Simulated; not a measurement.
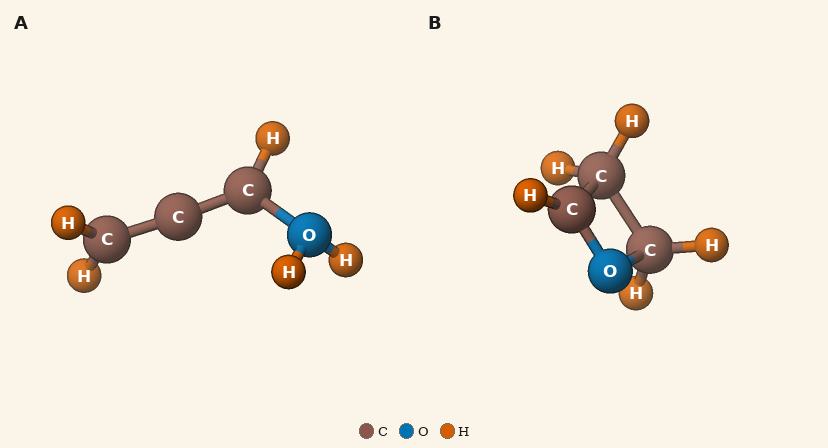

2 stationary structures of one formula. Charge +1, singlet. Geometries: PBE0-D4/def2-TZVP. Electronic energies: RHF-CCSD(T) (frozen core)/def2-TZVPP, without zero-point energy. No frequency run is at hand to confirm each as a minimum. Each is one conformer, not always the lowest.

**Which is lowest in energy, and by how much?**

B is lowest; A lies 100.6 kJ/mol above it.

Run times: of two timed runs behind this (CCSD(T)/def2-TZVPP), the shorter took 66 s of wall time and the longer 71 s, on 2 threads of Intel Xeon Platinum 8259CL. Shared hosts; development build.
